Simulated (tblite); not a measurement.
# C2H7ClGe (SMILES [CH3][GeH]([CH3])[Cl]) at GFN2-xTB

What is the electronic atomisation energy of C2H7ClGe at GFN2-xTB? 

Program for the calculation: tblite 0.8.0.

18 further runs of the same task are left out: 18 set aside as unsound or not needed.

**1. Starting point**

C2H7ClGe: 11 atoms, total charge 0, spin state singlet. As SMILES, `[CH3][GeH]([CH3])[Cl]`. The shape was relaxed beforehand at GFN2-xTB.

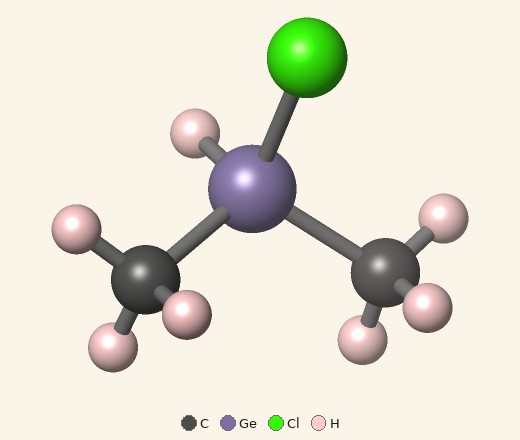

The structure, seen from a chosen angle (carbon dark grey, germanium purple, chlorine green, hydrogen pink).

**2. Vibrational wavenumbers at GFN2-xTB**

File molecule.xyz:

```xyz
11

C     -1.005070     1.352502    -0.160168
Ge    -0.438416    -0.546159    -0.124745
C      1.435117    -0.799304     0.469424
Cl    -0.590219    -1.296006    -2.099448
H     -0.344040     1.923606    -0.807470
H     -0.971669     1.786120     0.834475
H     -2.017713     1.445631    -0.542656
H     -1.394503    -1.384514     0.715683
H      2.106394    -0.235834    -0.174013
H      1.568185    -0.455773     1.490569
H      1.717334    -1.847268     0.419049
```

File xtb_job.py:

```python
import json
import numpy as np
from tblite.interface import Calculator
from tblite.interface import symbols_to_numbers
from ase.data import atomic_masses

symbols = list(map(str, np.loadtxt("molecule.xyz", skiprows=2, usecols=0, dtype=str, ndmin=1)))
numbers = np.array(symbols_to_numbers(symbols))
positions = np.loadtxt("molecule.xyz", skiprows=2, usecols=(1, 2, 3), ndmin=2) / 0.5291772

calculator = Calculator("GFN2-xTB", numbers, positions, charge=0, uhf=0)
calculator.set("verbosity", 0)
calculator.set("accuracy", 0.01)
sp = calculator.singlepoint()
h = 0.005  # bohr
n = positions.size
H, D = np.zeros((n, n)), np.zeros((n, 3))
for a in range(n):
    g, d = [], []
    for sign in (1, -1):
        x = positions.ravel().copy()
        x[a] += sign * h
        calculator.update(x.reshape(-1, 3))
        y = calculator.singlepoint()
        g.append(y.get('gradient').ravel())
        d.append(y.get('dipole'))
    H[a], D[a] = (g[0] - g[1]) / (2 * h), (d[0] - d[1]) / (2 * h)
mass = np.repeat(atomic_masses[numbers], 3)
H = (H + H.T) / 2 / np.sqrt(np.outer(mass, mass))
# project out translations and rotations
com = positions - atomic_masses[numbers] @ positions / atomic_masses[numbers].sum()
T = [np.tile(v, len(numbers)) for v in np.eye(3)] + [np.cross(com, v).ravel() for v in np.eye(3)]
U, sv, _ = np.linalg.svd((np.array(T) * np.sqrt(mass)).T)
Q = U[:, (sv > 1e-3 * sv.max()).sum():]
w, V = np.linalg.eigh(Q.T @ H @ Q)
freq = np.sign(w) * np.sqrt(np.abs(w)) * 5140.487
inten = (((Q @ V).T / np.sqrt(mass)) @ D) ** 2
inten = inten.sum(axis=1) * 974.88
print(f"E = {sp.get('energy'):.8f} Eh, max gradient {np.abs(sp.get('gradient')).max():.2e} Eh/bohr")
print("mode   frequency/cm^-1   IR/(km/mol)")
for i, (v, s) in enumerate(zip(freq, inten), 1):
    print(f"{i:4d} {v:14.2f} {s:14.3f}")
zpe = freq[freq > 0].sum() / 2 / 219474.63
print(f"imaginary modes: {(freq < -10).sum()}, zero-point energy {zpe:.6f} Eh = {zpe * 27.211386:.4f} eV")
out = {k: np.asarray(sp.get(k)).tolist() for k in ("energy", "gradient", "charges", "dipole", "orbital-energies", "orbital-occupations")}
out.update(symbols=symbols, positions=(positions * 0.529177210903).tolist(), frequencies=freq.tolist(), intensities=inten.tolist(), zpe=zpe)
json.dump(out, open("results.json", "w"))
```

Run with:

```bash
$ python xtb_job.py
```

Standard output:

```text
E = -14.36532559 Eh, max gradient 2.71e-05 Eh/bohr
mode   frequency/cm^-1   IR/(km/mol)
   1         102.29          0.039
   2         110.79          0.145
   3         146.61          3.023
   4         147.71          1.054
   5         161.00          3.897
   6         362.82         41.967
   7         546.69         22.969
   8         583.37         45.902
   9         585.11         63.105
  10         626.92        122.580
  11         744.91         36.924
  12         796.03        282.263
  13         807.12         84.738
  14         807.49         85.497
  15        1317.34          2.650
  16        1320.19         12.737
  17        1451.13          0.623
  18        1453.79          0.075
  19        1454.96          1.186
  20        1459.11          0.330
  21        1828.30        399.239
  22        3012.70          3.133
  23        3014.90         35.285
  24        3023.27         16.615
  25        3023.37          8.794
  26        3031.23          0.154
  27        3033.29         46.614
imaginary modes: 0, zero-point energy 0.079628 Eh = 2.1668 eV
```

Run time: 1.3 s. Hardware: 1 thread of Intel Xeon at 2.50GHz (Skylake/Cascade Lake), shared host.

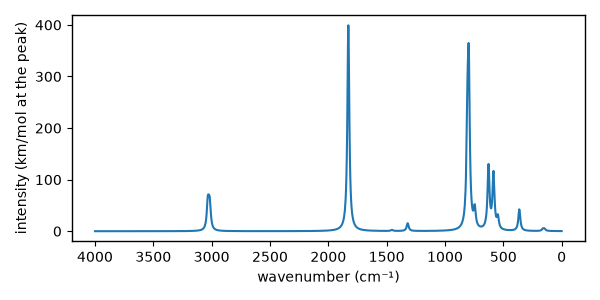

Harmonic infrared spectrum, unscaled, lines broadened by 10 cm⁻¹.

**3. The C atom: a single-point energy at GFN2-xTB**

File job.py:

```python
"""GFN2-xTB single point"""
import json
import numpy as np
from tblite.interface import Calculator

symbols = ["C"]
numbers = np.array([6])
positions = np.array([  # bohr
    [0.000000, 0.000000, 0.000000],
])

calculator = Calculator("GFN2-xTB", numbers, positions, charge=0, uhf=2)
calculator.set("verbosity", 0)
calculator.set("accuracy", 0.1)
calculator.add("spin-polarization", 1.0)
wfn = calculator.singlepoint()

print(f"Total energy: {wfn.get('energy') * 27.211386:.8f} eV")
eps = np.atleast_2d(wfn.get("orbital-energies")) * 27.211386
occ = np.atleast_2d(wfn.get("orbital-occupations"))
filled = occ.sum(axis=0) if eps.shape[0] == 1 else occ[0]
homo = np.nonzero(filled > 0.5)[0].max()
print("  MO   occupation   energy/eV")
for i in range(max(0, homo - 4), min(eps.shape[1], homo + 5)):
    print(f"{i + 1:4d} {filled[i]:10.4f} {eps[0, i]:12.4f}")
mu = wfn.get("dipole") * 2.541746
print(f"dipole: {np.linalg.norm(mu):.4f} D, components " + " ".join(f"{c:.4f}" for c in mu))
q = wfn.get("charges")
print("Charges:", " ".join(f"{s}{i + 1}={c:+.4f}" for i, (s, c) in enumerate(zip(symbols, q))))
out = {k: np.asarray(wfn.get(k)).tolist() for k in ("energy", "gradient", "charges", "dipole", "orbital-energies", "orbital-occupations")}
out.update(symbols=symbols, positions=(positions * 0.529177210903).tolist())
json.dump(out, open("results.json", "w"))
```

Run the same way, it converges to -1.83865 Eh (log not shown).

**4. The Cl atom: a single-point energy at GFN2-xTB**

File calc.py:

```python
import json
import numpy as np
from ase import Atom, Atoms
from tblite.ase import TBLite
from ase.units import kJ, mol as mol_
from ase.units import Debye

system = Atoms([
    Atom("Cl", (0.000000, 0.000000, 0.000000)),
])
start = system.get_positions()

system.calc = TBLite(
    method="GFN2-xTB",
    multiplicity=2,
    accuracy=0.1,
    spin_polarization=1.0,
)
print(f"E: {system.get_potential_energy() / (kJ / mol_):.6f} kJ/mol")
print(f"Dipole: {np.linalg.norm(system.get_dipole_moment()) / Debye:.4f} D")
for a, q in zip(system, system.get_charges()):
    print(f"{a.symbol}{a.index + 1} {q:+.4f}")
json.dump(dict(energy=system.get_potential_energy(), forces=system.get_forces().tolist(), dipole=system.get_dipole_moment().tolist(), charges=system.get_charges().tolist(),
               symbols=system.get_chemical_symbols(), start=start.tolist(), final=system.positions.tolist()), open("results.json", "w"))
```

Run with:

```bash
$ python calc.py
```

Standard output:

```text
------------------------------------------------------------
  cycle        total energy    energy error   density error
------------------------------------------------------------
      1     -4.490550136070  -4.4905501E+00   2.0412415E-01
      2     -4.490550136070   0.0000000E+00   1.2247449E-01
      3     -4.490550136070   0.0000000E+00   7.3477345E-06
      4     -4.490550136070   0.0000000E+00   5.7335701E-15
------------------------------------------------------------

 total:                                   0.001 sec
E: -11789.937760 kJ/mol
Dipole: 0.0000 D
Cl1 -0.0000
```

Wall time 0.5 s (1 thread of Intel Xeon at 2.50GHz (Skylake/Cascade Lake), shared host).

**5. The Ge atom: a single-point energy at GFN2-xTB**

File run.py:

```python
import json
import numpy as np
from tblite.interface import Calculator

symbols = ["Ge"]
numbers = np.array([32])
positions = np.array([  # bohr
    [0.000000, 0.000000, 0.000000],
])

calc = Calculator("GFN2-xTB", numbers, positions, charge=0, uhf=2)
calc.set("accuracy", 0.1)
calc.add("spin-polarization", 1.0)
sp = calc.singlepoint()

print(f"Energy: {sp.get('energy') * 627.5095:.8f} kcal/mol")
eps = np.atleast_2d(sp.get("orbital-energies")) * 27.211386
occ = np.atleast_2d(sp.get("orbital-occupations"))
filled = occ.sum(axis=0) if eps.shape[0] == 1 else occ[0]
homo = np.nonzero(filled > 0.5)[0].max()
print("  MO   occupation   energy/eV")
for i in range(max(0, homo - 4), min(eps.shape[1], homo + 5)):
    print(f"{i + 1:4d} {filled[i]:10.4f} {eps[0, i]:12.4f}")
mu = sp.get("dipole") * 2.541746
print(f"|mu|: {np.linalg.norm(mu):.4f} D, components " + " ".join(f"{c:.4f}" for c in mu))
q = sp.get("charges")
print("Charges:", " ".join(f"{s}{i + 1}={c:+.4f}" for i, (s, c) in enumerate(zip(symbols, q))))
out = {k: np.asarray(sp.get(k)).tolist() for k in ("energy", "gradient", "charges", "dipole", "orbital-energies", "orbital-occupations")}
out.update(symbols=symbols, positions=(positions * 0.529177210903).tolist())
json.dump(out, open("results.json", "w"))
```

Run with:

```bash
$ python run.py
```

Standard output:

```text
------------------------------------------------------------
  cycle        total energy    energy error   density error
------------------------------------------------------------
      1     -1.835189637246  -1.8351896E+00   4.3301270E-01
      2     -1.835189637246   0.0000000E+00   2.5980762E-01
      3     -1.835189637246   0.0000000E+00   1.5586899E-05
      4     -1.835189637246   0.0000000E+00   5.4515992E-14
------------------------------------------------------------

 total:                                   0.001 sec
Energy: -1151.59893167 kcal/mol
  MO   occupation   energy/eV
   1     1.0000     -14.9739
   2     0.6667      -6.8447
   3     0.6667      -6.8447
   4     0.6667      -6.8447
   5     0.0000       0.3868
   6     0.0000       0.3868
   7     0.0000       0.3868
   8     0.0000       0.3868
|mu|: 0.0000 D, components 0.0000 0.0000 0.0000
Charges: Ge1=+0.0000
```

Run time: 0.31 s. Hardware: 1 thread of Intel Xeon at 2.50GHz (Skylake/Cascade Lake), shared host.

**6. The H atom: the energy at GFN2-xTB**

File xtb_job.py:

```python
import json
import numpy as np
from ase import Atom, Atoms
from tblite.ase import TBLite
from ase.units import kcal, mol as mol_
from ase.units import Debye

system = Atoms([
    Atom("H", (0.000000, 0.000000, 0.000000)),
])
start = system.get_positions()

system.calc = TBLite(
    method="GFN2-xTB",
    charge=0,
    multiplicity=2,
    accuracy=0.1,
    spin_polarization=1.0,
)
print(f"E: {system.get_potential_energy() / (kcal / mol_):.6f} kcal/mol")
print(f"Dipole: {np.linalg.norm(system.get_dipole_moment()) / Debye:.4f} D")
print("Charges:", np.round(system.get_charges(), 4))
json.dump(dict(energy=system.get_potential_energy(), forces=system.get_forces().tolist(), dipole=system.get_dipole_moment().tolist(), charges=system.get_charges().tolist(),
               symbols=system.get_chemical_symbols(), start=start.tolist(), final=system.positions.tolist()), open("results.json", "w"))
```

Run with:

```bash
$ python xtb_job.py
```

Standard output:

```text
------------------------------------------------------------
  cycle        total energy    energy error   density error
------------------------------------------------------------
      1    -0.4292952639310  -4.2929526E-01   2.2360680E-01
      2    -0.4292952639310   0.0000000E+00   1.3416408E-01
      3    -0.4292952639310   0.0000000E+00   8.0490398E-06
      4    -0.4292952639310   0.0000000E+00   6.2559861E-15
------------------------------------------------------------

 total:                                   0.001 sec
E: -269.386845 kcal/mol
Dipole: 0.0000 D
Charges: [0.]
```

Run time: 0.39 s. Hardware: 1 thread of Intel Xeon at 2.50GHz (Skylake/Cascade Lake), shared host.

**7. Summary of results**

At GFN2-xTB:

| quantity | value |
| --- | --- |
| molecule: total energy | -14.36533 Eh |
| molecule: dipole moment | 2.64 D |
| molecule: HOMO energy | -11.14 eV |
| molecule: LUMO energy | -3.44 eV |
| molecule: HOMO–LUMO gap | 7.70 eV |
| molecule: largest force on an atom | 0.002 eV/Å |
| molecule: lowest harmonic wavenumber | 102 cm⁻¹ |
| molecule: highest harmonic wavenumber | 3033 cm⁻¹ |
| molecule: zero-point energy | 209.1 kJ/mol |
| C atom: total energy | -1.83865 Eh |
| C atom: dipole moment | 0.00 D |
| C atom: HOMO energy (as the program lists it) | -14.11 eV |
| C atom: largest force on an atom | 0.000 eV/Å |
| Cl atom: total energy | -4.49055 Eh |
| Cl atom: dipole moment | 0.00 D |
| Cl atom: largest force on an atom | 0.000 eV/Å |
| Ge atom: total energy | -1.83519 Eh |
| Ge atom: dipole moment | 0.00 D |
| Ge atom: HOMO energy (as the program lists it) | -6.84 eV |
| Ge atom: LUMO energy (as the program lists it) | 0.39 eV |
| Ge atom: largest force on an atom | 0.000 eV/Å |
| H atom: total energy | -0.42930 Eh |
| H atom: dipole moment | 0.00 D |
| H atom: largest force on an atom | 0.000 eV/Å |
| electronic atomisation energy | 36.932 eV |

Taking the molecule apart into free atoms costs 36.93 eV (852 kcal/mol), before zero-point energy and without spin-orbit coupling. Tight-binding and semi-empirical models aren't fitted to free atoms, so this value can be far from the true one. All 27 modes (molecule) are real, so the shape is a minimum at this level. Mulliken charges (molecule) run from -0.20 on Cl4 to +0.20 on Ge2.
